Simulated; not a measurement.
Run report: CH5Ga, geometry relaxation

- system: CH5Ga
- method: RKS PBE-D4/def2-SVP

The input holds or restrains some coordinates. It belongs to a series of runs on one base structure; here: pulled along the bonds that form and break, towards end B. Figures and captions count atoms from 1; the log counts them from 0 in places.

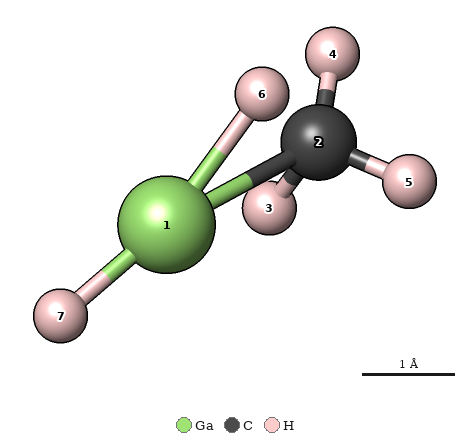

Figure 1. The starting structure (ball-and-stick view, seen at a tilt; atoms are numbered from 1 in the order of the input). Sticks mark near contacts. Bond lengths as drawn: C–Ga 2.18 Å, C–H 1.11 Å and Ga–H 1.57 to 1.77 Å.

**The input**
```yaml
crystal:
  periodic: [false, false, false]
  atoms:
    - { symbol: Ga, position_ang: [0.0, 0.0, 0.0] }
    - { symbol: C, position_ang: [1.4139, 0.0, 1.6593] }
    - { symbol: H, position_ang: [0.4143, -0.3092, 2.0298] }
    - { symbol: H, position_ang: [2.1815, -0.7111, 2.0298] }
    - { symbol: H, position_ang: [1.6459, 1.0203, 2.0298] }
    - { symbol: H, position_ang: [1.7614, 0.0, 0.174] }
    - { symbol: H, position_ang: [-1.3596, 0.0, -0.785] }
basis:
  gaussian: { orbitals: def2-SVP }
hamiltonian:
  xc: pbe
  dispersion: d4
relax:
  f_tol: 0.15
  max_steps: 25
  restrain:
    - { distance: [1, 5], at: 1.11, k: 30.0 }
    - { distance: [0, 1], at: 3.18, k: 30.0 }
    - { distance: [0, 5], at: 2.77, k: 30.0 }
output:
  orbitals: {}
```

Run on 1 thread of Intel Xeon (Sapphire Rapids), 32 GiB of memory available, shared host.

Run as:
```bash
dft run input.yaml --threads 1 --pin off --max-ram 2048MiB --backend cpu --events-out ev --progress --plain --runs-dir out
```

**Log**
```
The last accepted step is kept in [file] (removed where the run ends without a failure and the disk answers)
Engine: dft, x86_64-unknown-linux-gnu
Functional definition: PBE
  parameter kappa = 0.804
  parameter beta = 0.06672455060314922
  exchange = pbe_x(kappa = kappa, mu = beta*pi^2/3)
  correlation = pbe_c(beta = beta)
803 factors; their error is unknown
mean field evaluation 1: about -53462.4715 eV, gradient 6.8e1 eV
mean field evaluation 2: about -53417.0648 eV, gradient 1.3e2 eV
mean field evaluation 4: about -53469.6146 eV, gradient 2.5e1 eV
mean field evaluation 8: about -53471.6470 eV, gradient 1.6e1 eV
mean field evaluation 16: about -53473.6613 eV, gradient 2.5e0 eV
mean field evaluation 32: about -53473.6530 eV, gradient 2.7e-6 eV
mean field -53473.65299619 eV, -1965.1205018663 hartree, gradient 2.7e-6 eV, S^2 0.000000; 6 other end points of the search recorded, 0 dependent functions left out
the calculation of the forces begins
reference -53473.65302989 eV, -1965.1205031045 hartree; 21, 21 occupied and 50, 50 virtual orbitals, 803 factors
relax step   1: F+E_penalty+E_count = -53473.74095295 eV  Δ(F+E_penalty+E_count) = +0.000e0 eV  max|allowed force component| = 3.355e0 eV/Å  E_restraint = 32.58933626 eV  max|allowed force component, restraints' pulls added| = 4.603e1 eV/Å  Δτ_max = 0.0000 Å  (152 SCF iters, accepted)
  distance C 1 - H 5 = 1.5254 Å
  distance Ga 0 - C 1 = 2.1800 Å
  distance Ga 0 - H 5 = 1.7700 Å
these checks for a lower state are left out or cut short: starts, cluster_reference, orbital_swaps, neighbouring_geometries, increment
803 factors; their error is unknown
mean field evaluation 64: about -53473.7920 eV, gradient 3.5e-5 eV
mean field -53473.79201745 eV, -1965.1256108034 hartree, gradient 3.5e-5 eV, S^2 0.000000; 0 other end points of the search recorded, 0 dependent functions left out
[... from here on the field's lines of each further geometry are left out, up to the last ...]
relax step   2: F+E_penalty+E_count = -53473.88377343 eV  Δ(F+E_penalty+E_count) = -1.428e-1 eV  max|allowed force component| = 5.755e0 eV/Å  E_restraint = 18.31175769 eV  max|allowed force component, restraints' pulls added| = 3.308e1 eV/Å  Δτ_max = 0.1950 Å  (41 SCF iters, accepted)
relax step   3: F+E_penalty+E_count = -53474.28758406 eV  Δ(F+E_penalty+E_count) = -4.038e-1 eV  max|allowed force component| = 9.251e0 eV/Å  E_restraint = 7.15693844 eV  max|allowed force component, restraints' pulls added| = 1.544e1 eV/Å  Δτ_max = 0.1948 Å  (34 SCF iters, accepted)
relax step   4: F+E_penalty+E_count = -53475.59732042 eV  Δ(F+E_penalty+E_count) = -1.310e0 eV  max|allowed force component| = 8.526e0 eV/Å  E_restraint = 1.17746899 eV  max|allowed force component, restraints' pulls added| = 8.526e0 eV/Å  Δτ_max = 0.1951 Å  (28 SCF iters, accepted)
relax step   5: F+E_penalty+E_count = -53477.08182095 eV  Δ(F+E_penalty+E_count) = -1.485e0 eV  max|allowed force component| = 4.650e0 eV/Å  E_restraint = 0.08460008 eV  max|allowed force component, restraints' pulls added| = 4.650e0 eV/Å  Δτ_max = 0.1949 Å  (28 SCF iters, accepted)
relax step   6: F+E_penalty+E_count = -53477.96722447 eV  Δ(F+E_penalty+E_count) = -8.854e-1 eV  max|allowed force component| = 1.387e0 eV/Å  E_restraint = 0.03988668 eV  max|allowed force component, restraints' pulls added| = 2.685e0 eV/Å  Δτ_max = 0.1941 Å  (31 SCF iters, accepted)
relax step   7: F+E_penalty+E_count = -53478.13388565 eV  Δ(F+E_penalty+E_count) = -1.667e-1 eV  max|allowed force component| = 5.106e-1 eV/Å  E_restraint = 0.03767168 eV  max|allowed force component, restraints' pulls added| = 1.533e0 eV/Å  Δτ_max = 0.2000 Å  (31 SCF iters, accepted)
relax step   8: F+E_penalty+E_count = -53478.19742638 eV  Δ(F+E_penalty+E_count) = -6.354e-2 eV  max|allowed force component| = 4.189e-1 eV/Å  E_restraint = 0.02534212 eV  max|allowed force component, restraints' pulls added| = 1.021e0 eV/Å  Δτ_max = 0.2000 Å  (26 SCF iters, accepted)
relax step   9: F+E_penalty+E_count = -53478.23617349 eV  Δ(F+E_penalty+E_count) = -3.875e-2 eV  max|allowed force component| = 3.229e-1 eV/Å  E_restraint = 0.00458698 eV  max|allowed force component, restraints' pulls added| = 2.615e-1 eV/Å  Δτ_max = 0.1918 Å  (27 SCF iters, accepted)
relax step  10: F+E_penalty+E_count = -53478.27567042 eV  Δ(F+E_penalty+E_count) = -3.950e-2 eV  max|allowed force component| = 2.532e-1 eV/Å  E_restraint = 0.00267938 eV  max|allowed force component, restraints' pulls added| = 2.543e-1 eV/Å  Δτ_max = 0.2000 Å  (27 SCF iters, accepted)
relax step  11: F+E_penalty+E_count = -53478.30537767 eV  Δ(F+E_penalty+E_count) = -2.971e-2 eV  max|allowed force component| = 1.451e-1 eV/Å  E_restraint = 0.00085699 eV  max|allowed force component, restraints' pulls added| = 1.416e-1 eV/Å  Δτ_max = 0.2000 Å  (25 SCF iters, accepted)
relax step  12: F+E_penalty+E_count = -53478.32081390 eV  Δ(F+E_penalty+E_count) = -1.544e-2 eV  max|allowed force component| = 1.647e-1 eV/Å  E_restraint = 0.00036538 eV  max|allowed force component, restraints' pulls added| = 1.602e-1 eV/Å  Δτ_max = 0.1947 Å  (24 SCF iters, accepted)
the calculation of the forces begins
reference -53478.23390201 eV, -1965.2888470498 hartree; 21, 21 occupied and 50, 50 virtual orbitals, 803 factors
relax step  13: F+E_penalty+E_count = -53478.32489723 eV  Δ(F+E_penalty+E_count) = -4.083e-3 eV  max|allowed force component| = 4.396e-2 eV/Å  E_restraint = 0.00006629 eV  max|allowed force component, restraints' pulls added| = 1.763e-2 eV/Å  Δτ_max = 0.1433 Å  (26 SCF iters, accepted)
  distance C 1 - H 5 = 1.1090 Å
  distance Ga 0 - C 1 = 3.1818 Å
  distance Ga 0 - H 5 = 2.7703 Å
803 factors; their error is unknown
mean field evaluation 160: about -53478.2339 eV, gradient 1.4e-5 eV
```

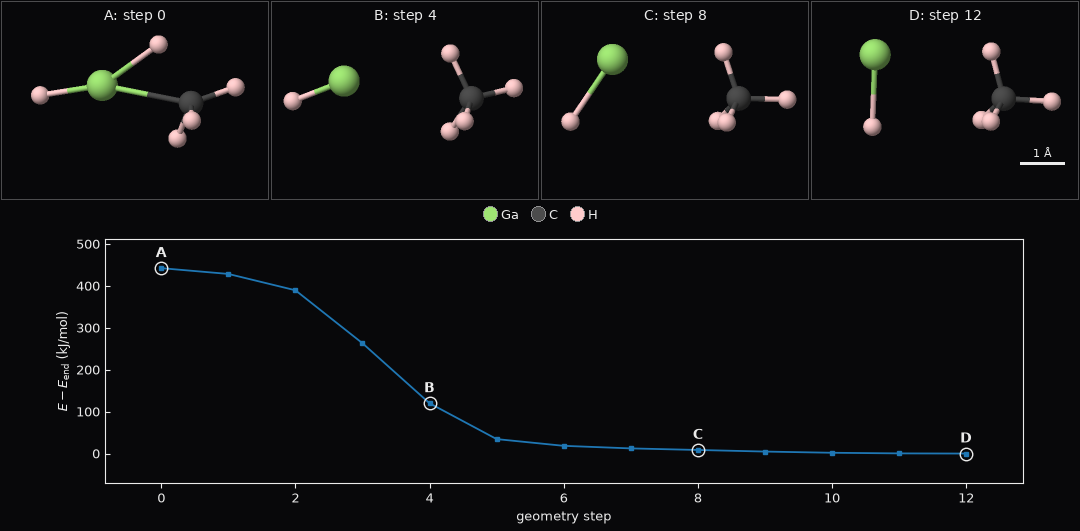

Figure 2. Frames of the restrained relaxation (ball-and-stick view, seen at a tilt) above the curves, on which the letters mark them (the first geometry is step 0 here and step 1 in the log).

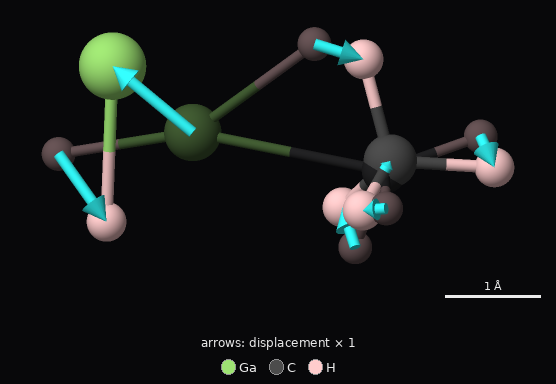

Figure 3. Start (faint) and end (solid) with the displacements as teal arrows, at true length (ball-and-stick view, seen at a tilt). The two geometries are laid on each other by the best rigid fit. The atom that moves furthest after the best rigid fit is Ga1 (1.10 Å). Largest moves by element: Ga 1.10 Å, H 0.89 Å, C 0.12 Å. Distances before and after: Ga1–C2 2.180 → 3.182 Å, Ga1–H6 1.770 → 2.770 Å, C2–H6 1.525 → 1.109 Å, Ga1–H7 1.570 → 1.704 Å. New bonds form: C2–H6 (1.53 → 1.11 Å). Bonds break: Ga1–C2 (2.18 → 3.18 Å), Ga1–H6 (1.77 → 2.77 Å). After 12 geometry steps the energy has fallen by 442.3 kJ/mol. The largest force component goes from 3.4 to 0.044 eV/Å. (Atoms are counted from 1 in the order of the input.)

```
mean field -53478.23386798 eV, -1965.2888457993 hartree, gradient 1.3e-5 eV, S^2 0.000000; 1 other end points of the search recorded, 0 dependent functions left out
the calculation of the forces begins
reference -53478.23390201 eV, -1965.2888470498 hartree; 21, 21 occupied and 50, 50 virtual orbitals, 803 factors
Total energy: -53478.32493126 eV, -1965.2921923131 hartree
Atom 0 at    -0.141159     0.025462    -1.089715 Å, force    -0.034329     0.007153    -0.043963 eV/Å
Atom 1 at     1.514047    -0.023726     1.627261 Å, force     0.026884    -0.013696     0.033320 eV/Å
Atom 2 at     0.505896    -0.483253     1.630381 Å, force     0.010877     0.010376     0.017633 eV/Å
Atom 3 at     2.134971    -0.504646     2.406793 Å, force    -0.004871     0.000023    -0.014586 eV/Å
Atom 4 at     1.417106     1.056878     1.843165 Å, force     0.004025     0.000810    -0.002450 eV/Å
Atom 5 at     2.010368    -0.162381     0.645244 Å, force     0.008993     0.001846     0.024295 eV/Å
Atom 6 at    -1.383829     0.091666     0.074571 Å, force    -0.011579    -0.006511    -0.014249 eV/Å
Dipole moment:     0.118516    -0.005862     0.057802 e Å
```

**Trajectory as extended XYZ (Å, eV, eV/Å), 13 frames, from step=1 to step=13**
```
7
Properties=species:S:1:pos:R:3:forces:R:3 step=1 energy=-53473.74095
Ga    0.0000    0.0000    0.0000    3.2790  -0.4058  -3.3553
C     1.4139    0.0000    1.6593    0.0672   0.9028   1.9371
H     0.4143   -0.3092    2.0298   -0.0652  -0.2568   1.1637
H     2.1815   -0.7111    2.0298   -0.2791  -0.2163  -0.5188
H     1.6459    1.0203    2.0298   -0.2998  -0.0538   0.1903
H     1.7614    0.0000    0.1740   -1.7798  -0.2102  -0.7662
H    -1.3596    0.0000   -0.7850   -0.9223   0.2402   1.3492
7
Properties=species:S:1:pos:R:3:forces:R:3 step=2 energy=-53473.88377
Ga   -0.1601   -0.0025   -0.1112    3.2838   0.2523  -1.5240
C     1.4821    0.0039    1.6915    1.8365   0.0697  -1.9686
H     0.4241   -0.3081    2.0322    0.9144   0.0640  -1.0543
H     2.1890   -0.7181    2.0319    1.0606  -0.9496   1.4838
H     1.6480    1.0245    2.0339    0.3076   0.6225   0.3921
H     1.8547   -0.0012    0.2453   -1.6480   0.0452   4.4552
H    -1.3803    0.0014   -0.7860   -5.7549  -0.1041  -1.7842
7
Properties=species:S:1:pos:R:3:forces:R:3 step=3 energy=-53474.28758
Ga   -0.3205    0.0022   -0.2216    7.3191   0.3640   2.0156
C     1.5880    0.0024    1.6909   -1.9627   0.7587  -3.4227
H     0.4420   -0.3047    2.0096    2.4831   0.3875  -1.3482
H     2.2062   -0.7297    2.0540    2.3589  -1.9852   2.1746
H     1.6547    1.0299    2.0363    0.6539   0.6256   0.4852
H     1.9338    0.0011    0.3838   -1.6014   0.0249   4.2501
H    -1.4468   -0.0013   -0.8153   -9.2510  -0.1755  -4.1547
7
Properties=species:S:1:pos:R:3:forces:R:3 step=4 energy=-53475.59732
Ga   -0.4473    0.0125   -0.3571    7.5232   0.3530   2.2926
C     1.6717    0.0104    1.6962   -2.6320   0.0141  -1.8940
H     0.5080   -0.2944    1.9886    2.6077   0.3690  -1.3863
H     2.2558   -0.7642    2.0957    1.6297  -1.0138   1.8607
H     1.6720    1.0419    2.0486    0.8651   0.4241   0.5850
H     2.0154   -0.0004    0.5610   -1.4678   0.0804   2.0351
H    -1.6180   -0.0057   -0.8953   -8.5259  -0.2268  -3.4930
7
Properties=species:S:1:pos:R:3:forces:R:3 step=5 energy=-53477.08182
Ga   -0.4658    0.0246   -0.4972    4.0897   0.2546   0.5490
C     1.7021    0.0082    1.7359   -1.7009  -0.2316  -0.9556
H     0.5918   -0.2886    1.9487    1.4988   0.1231  -0.8936
H     2.2996   -0.7804    2.1613    0.8971  -0.1705   1.3101
H     1.7094    1.0501    2.0800    0.8059   0.1471   0.5704
H     2.0270   -0.0009    0.6525   -0.9407   0.0573   0.7037
H    -1.8068   -0.0129   -0.9434   -4.6499  -0.1800  -1.2840
7
Properties=species:S:1:pos:R:3:forces:R:3 step=6 energy=-53477.96722
Ga   -0.4107    0.0437   -0.6823    1.1081   0.1247  -0.4219
C     1.6932    0.0009    1.7588    0.5130  -0.0272  -0.3795
H     0.6435   -0.3015    1.8885   -0.2277  -0.2114  -0.2557
H     2.3289   -0.7589    2.2513    0.0956   0.3436   0.5295
H     1.7595    1.0436    2.1273    0.3844  -0.1774   0.2911
H     2.0249   -0.0052    0.6945   -0.4862   0.0304   0.2541
H    -1.9820   -0.0226   -0.9006   -1.3872  -0.0827  -0.0175
7
Properties=species:S:1:pos:R:3:forces:R:3 step=7 energy=-53478.13389
Ga   -0.3463   -0.0866   -0.7598    0.0546  -0.0506  -0.5106
C     1.6839   -0.0073    1.7417    0.4666   0.0249   0.0836
H     0.6648   -0.4204    1.8293   -0.1090  -0.1567  -0.1114
H     2.3762   -0.6521    2.3276   -0.1273   0.2939   0.1618
H     1.6527    1.0424    2.1008    0.1974  -0.1463   0.1172
H     2.0421   -0.0194    0.6927   -0.2303  -0.0116   0.1064
H    -2.0161    0.1436   -0.7946   -0.2519   0.0463   0.1529
7
Properties=species:S:1:pos:R:3:forces:R:3 step=8 energy=-53478.19743
Ga   -0.2830   -0.1169   -0.8397   -0.1615  -0.0182  -0.4189
C     1.6622   -0.0130    1.7169    0.1823  -0.0172   0.2611
H     0.6576   -0.4790    1.7684    0.0187  -0.0771  -0.0407
H     2.3501   -0.5913    2.3754   -0.1590   0.2348  -0.0086
H     1.5670    1.0424    2.0477    0.1408  -0.1278   0.0387
H     2.0557   -0.0479    0.6846   -0.0635  -0.0015   0.0214
H    -1.9523    0.2057   -0.6156    0.0422   0.0071   0.1471
7
Properties=species:S:1:pos:R:3:forces:R:3 step=9 energy=-53478.23617
Ga   -0.2319   -0.1360   -0.9005   -0.2983   0.0231  -0.2901
C     1.6358   -0.0158    1.6903    0.0612  -0.0702   0.3229
H     0.6419   -0.5126    1.7155    0.0599   0.0008   0.0197
H     2.3076   -0.5479    2.4032   -0.1394   0.1353  -0.1600
H     1.5117    1.0393    2.0090    0.0528  -0.0731  -0.0536
H     2.0571   -0.0669    0.6686    0.0370   0.0204   0.0794
H    -1.8647    0.2399   -0.4483    0.2268  -0.0364   0.0817
7
Properties=species:S:1:pos:R:3:forces:R:3 step=10 energy=-53478.27567
Ga   -0.1955   -0.1113   -0.9647   -0.1942   0.0166  -0.2047
C     1.6029   -0.0165    1.6710   -0.0048  -0.0850   0.2532
H     0.6089   -0.5150    1.6839    0.0614   0.0425   0.0240
H     2.2574   -0.5338    2.4068   -0.0902   0.0867  -0.1309
H     1.4784    1.0442    1.9673    0.0200  -0.0604  -0.0543
H     2.0514   -0.0875    0.6620    0.0457   0.0255   0.0527
H    -1.7461    0.2199   -0.2886    0.1622  -0.0260   0.0599
7
Properties=species:S:1:pos:R:3:forces:R:3 step=11 energy=-53478.30538
Ga   -0.1664   -0.0660   -1.0201   -0.1325   0.0164  -0.1212
C     1.5681   -0.0232    1.6529    0.0002  -0.0519   0.1451
H     0.5818   -0.5330    1.6661    0.0233   0.0448   0.0184
H     2.2179   -0.5038    2.4128   -0.0391   0.0365  -0.0759
H     1.4304    1.0457    1.9081   -0.0014  -0.0435  -0.0388
H     2.0411   -0.1206    0.6562    0.0314   0.0192   0.0449
H    -1.6154    0.2008   -0.1383    0.1180  -0.0215   0.0276
7
Properties=species:S:1:pos:R:3:forces:R:3 step=12 energy=-53478.32081
Ga   -0.1435   -0.0294   -1.0703   -0.1647   0.0242   0.0127
C     1.5342   -0.0249    1.6365    0.0363  -0.0174   0.0582
H     0.5427   -0.5206    1.6462   -0.0001   0.0293  -0.0050
H     2.1731   -0.4988    2.4061    0.0022   0.0089  -0.0132
H     1.4065    1.0493    1.8705   -0.0063  -0.0236  -0.0150
H     2.0274   -0.1381    0.6497   -0.0107   0.0050   0.0374
H    -1.4830    0.1625   -0.0010    0.1432  -0.0264  -0.0750
7
Properties=species:S:1:pos:R:3:forces:R:3 step=13 energy=-53478.32490
Ga   -0.1412    0.0255   -1.0897   -0.0343   0.0072  -0.0440
C     1.5140   -0.0237    1.6273    0.0269  -0.0137   0.0333
H     0.5059   -0.4833    1.6304    0.0109   0.0104   0.0176
H     2.1350   -0.5046    2.4068   -0.0049   0.0000  -0.0146
H     1.4171    1.0569    1.8432    0.0040   0.0008  -0.0024
H     2.0104   -0.1624    0.6452    0.0090   0.0018   0.0243
H    -1.3838    0.0917    0.0746   -0.0116  -0.0065  -0.0142
```

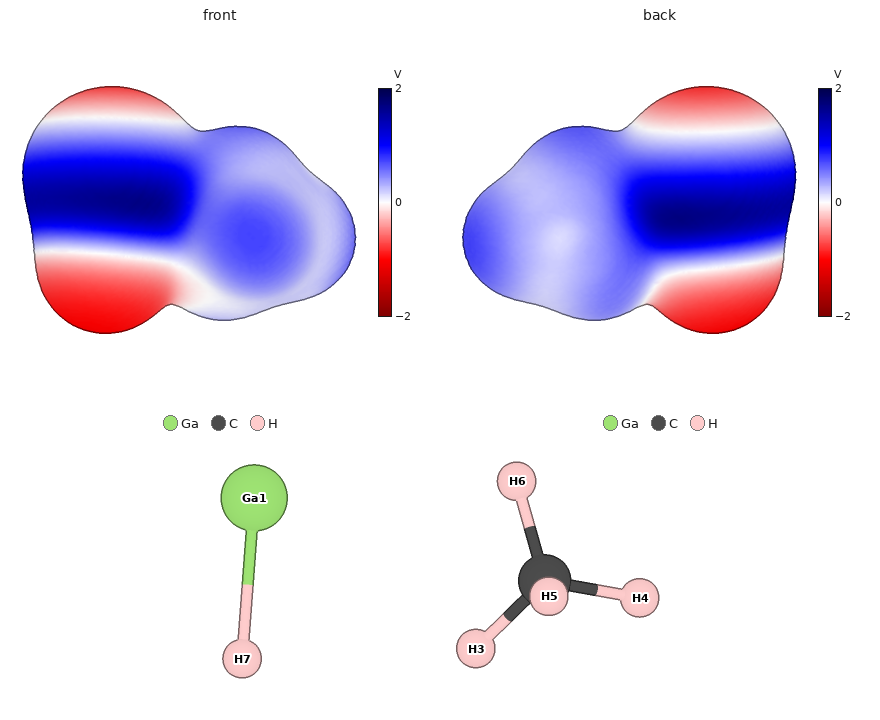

Figure 4. The molecular electrostatic potential painted on the density surface at 0.002 e/bohr³, seen face on and from behind; the colour scale runs from red (negative) to blue (positive). The bare structure is drawn below in the same view.

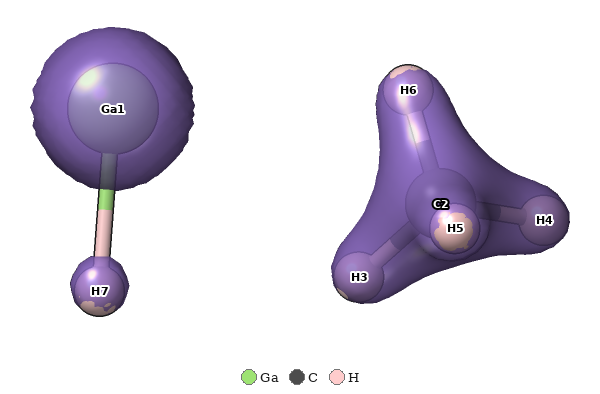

Figure 5. Isosurface of the electron density at 1 e/Å³ (purple), seen at a tilt. At this value the surface falls into three separate pieces. It is pinched off along the C···Ga (3.18 Å) and Ga–H (1.70 Å) contacts. On the grid the lowest density along these lines, outside the cores, is 0.06 e/Å³ (C···Ga, 3.18 Å), 1.8 e/Å³ (C–H, 1.11 Å) and 0.62 e/Å³ (Ga–H, 1.70 Å).

**Results in brief**

- outcome: converged under the restraints of the input
- total energy: −53478.3249 eV
- mean-field energy: −53478.2339 eV
- largest force (length of the vector) at the end, held atoms and coordinates included: 0.056 eV/Å
- wall time: 15 s
- peak memory: 0.15 GiB
